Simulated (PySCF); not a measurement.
## NMR shielding calculation of C5H8O

- system: C5H8O
- method: GIAO KT3/6-31++G** NMR shielding, non-relativistic, gas phase (PySCF 2.14.0)

The geometry comes from this level: GFN2-xTB. Figures and captions count atoms from 1; the log counts them from 0 in places.

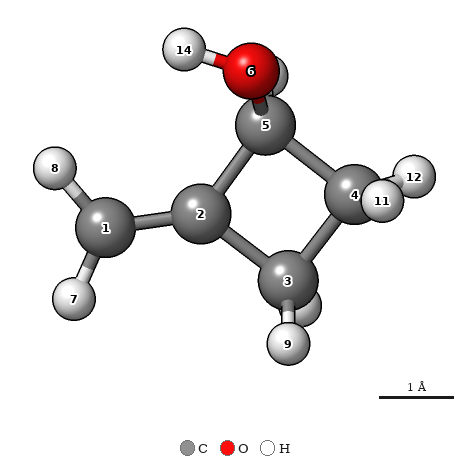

Figure 1. The structure (ball-and-stick view, seen at a tilt; atoms are numbered from 1 in the order of the input). Bond lengths as drawn: C–C 1.32 to 1.54 Å, C–H 1.08 to 1.10 Å, C–O 1.40 Å and H–O 0.96 Å.

The input:
```
{"job": {"kind": "nmr", "xc": "KT3", "basis": "6-31++G**", "pop": true}, "charge": 0, "multiplicity": 1}
C      1.785483     0.757638     0.307240
C      0.550183     0.407214     0.017255
C     -0.785943     1.093660     0.102581
C     -1.463679    -0.262624    -0.167341
C     -0.083368    -0.892353    -0.438022
O      0.173712    -2.044936     0.322455
H      2.022630     1.748569     0.657317
H      2.613853     0.074561     0.207265
H     -1.007680     1.554879     1.063516
H     -0.942498     1.831570    -0.683490
H     -1.922767    -0.699527     0.715105
H     -2.164351    -0.293443    -0.997210
H      0.098217    -1.092724    -1.506341
H      1.125530    -2.182956     0.362569
```

The first line tells a small driver script what to run in PySCF; the rest is the geometry in Å.

Machine: 1 CPU thread, shared host.

Launch command:
```bash
OMP_NUM_THREADS=1 python <driver script> task.json out
```

Log:
```
coarse grid: 11480 points
cycle   1  E = -274.6866303866  dE =  7.121e-01  |g| = 7.732e-01  |ddm| = 6.122e+00
cycle   2  E = -274.3374018706  dE =  3.492e-01  |g| = 1.472e+00  |ddm| = 9.340e+01
cycle   3  E = -274.8160707397  dE = -4.787e-01  |g| = 1.934e-01  |ddm| = 9.257e+01
cycle   4  E = -274.8242360094  dE = -8.165e-03  |g| = 7.180e-02  |ddm| = 1.038e+00
cycle   5  E = -274.8254080269  dE = -1.172e-03  |g| = 2.827e-02  |ddm| = 2.433e-01
cycle   6  E = -274.8255980848  dE = -1.901e-04  |g| = 1.284e-02  |ddm| = 1.830e-01
cycle   7  E = -274.8256415945  dE = -4.351e-05  |g| = 1.466e-03  |ddm| = 4.536e-02
cycle   8  E = -274.8256421094  dE = -5.149e-07  |g| = 4.635e-04  |ddm| = 1.371e-02
final grid: 110224 points
cycle   9  E = -274.7209385473  dE = -9.094e-05  |g| = 1.449e-02  |ddm| = 4.355e-01
cycle  10  E = -274.7208191889  dE =  1.194e-04  |g| = 2.863e-02  |ddm| = 2.756e-01
cycle  11  E = -274.7209781250  dE = -1.589e-04  |g| = 9.168e-04  |ddm| = 2.011e-01
cycle  12  E = -274.7209783251  dE = -2.001e-07  |g| = 3.142e-04  |ddm| = 6.182e-03
cycle  13  E = -274.7209783464  dE = -2.121e-08  |g| = 1.385e-04  |ddm| = 2.408e-03
cycle  14  E = -274.7209783516  dE = -5.241e-09  |g| = 3.967e-05  |ddm| = 6.688e-04
cycle  15  E = -274.7209783520  dE = -4.068e-10  |g| = 7.029e-06  |ddm| = 1.793e-04
```

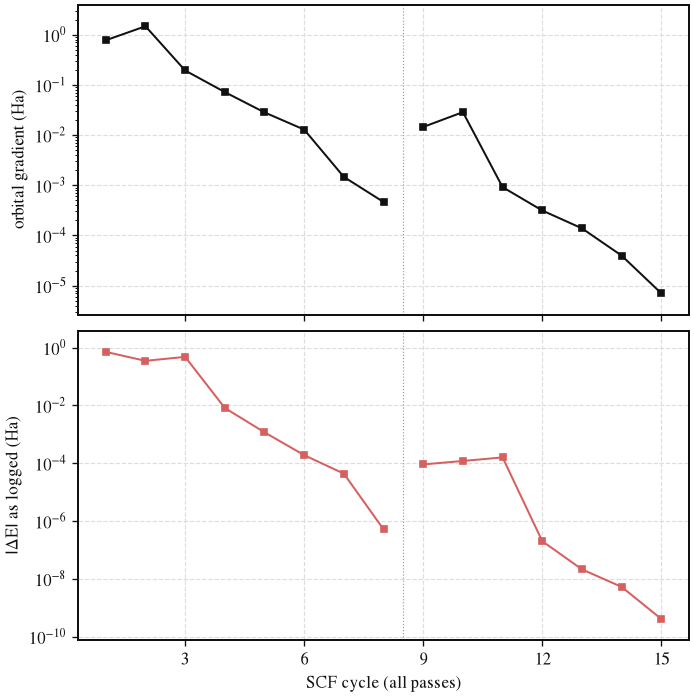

Figure 2. Convergence of the self-consistent field: orbital gradient and size of the energy change against the SCF cycle. The dotted line marks the change from a coarse to the final integration grid. The first 8 cycles use a coarse grid, the final grid takes over at cycle 9, and the field converges after 15 cycles in all.

```
converged SCF energy = -274.7209783520

GIAO shielding tensors (ppm)
atom      isotropic    diamagn.    paramagn.     s11        s22        s33       span
  0 C      101.400     248.827    -147.427     13.349    113.886    176.966    163.617
  1 C       49.428     256.100    -206.672    -36.995     42.408    142.870    179.865
  2 C      168.763     249.319     -80.556    157.269    164.409    184.611     27.343
  3 C      165.895     249.398     -83.502    151.326    158.280    188.080     36.754
  4 C      122.634     244.080    -121.446    102.241    116.943    148.717     46.476
  5 O      266.979     392.919    -125.940    230.363    273.522    297.052     66.689
  6 H       26.907      27.701      -0.794     24.328     26.043     30.349      6.021
  7 H       26.838      28.456      -1.618     23.780     26.076     30.658      6.878
  8 H       29.108      30.163      -1.054     25.755     27.308     34.261      8.506
  9 H       29.257      31.678      -2.421     26.086     27.674     34.013      7.927
 10 H       29.764      31.975      -2.212     27.510     28.377     33.405      5.895
 11 H       29.588      32.817      -3.228     26.535     27.600     34.629      8.094
 12 H       26.712      30.462      -3.749     23.103     27.158     29.876      6.773
 13 H       30.873      30.255       0.618     22.495     28.370     41.753     19.257
```

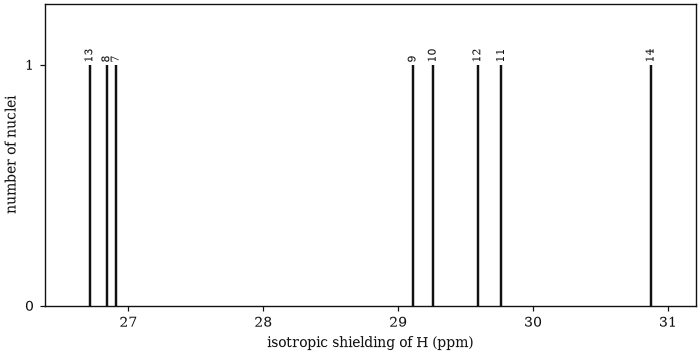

Figure 3. Isotropic shieldings of the hydrogen nuclei in this fixed geometry, labelled by atom number; shielding grows to the right, so chemical shift grows to the left. The least shielded is H13 (26.7 ppm), the most shielded H14 (30.9 ppm).

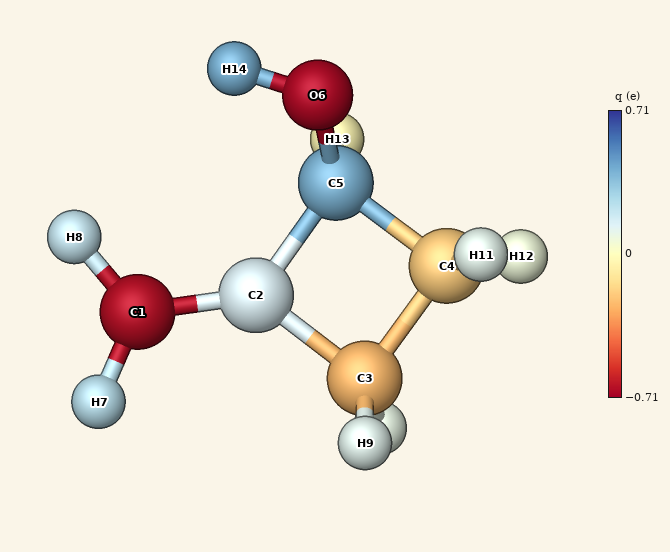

Figure 4. ESP-fitted charges, as the colour of each atom (ball-and-stick view, seen at a tilt; atoms are numbered from 1 in the order of the input). By element: C −0.66 to +0.40, O −0.67 and H −0.03 to +0.41 e.

Results in brief:

| quantity | value |
| --- | --- |
| outcome | converged |
| total energy | −274.720978 hartree |
| HOMO | −6.21 eV |
| LUMO | −1.22 eV |
| dipole moment | 1.30 D |
| isotropic shielding, C | 49.4 to 168.8 ppm |
| isotropic shielding, O | 267.0 ppm |
| isotropic shielding, H | 26.7 to 30.9 ppm |
| wall time | 24 s |
| peak memory | 0.66 GiB |

Notes:

Settings chosen away from the usual ones: KT3/6-31++G**.

Hardware used: one thread of Arm Neoverse V2. The machine was shared with other jobs.
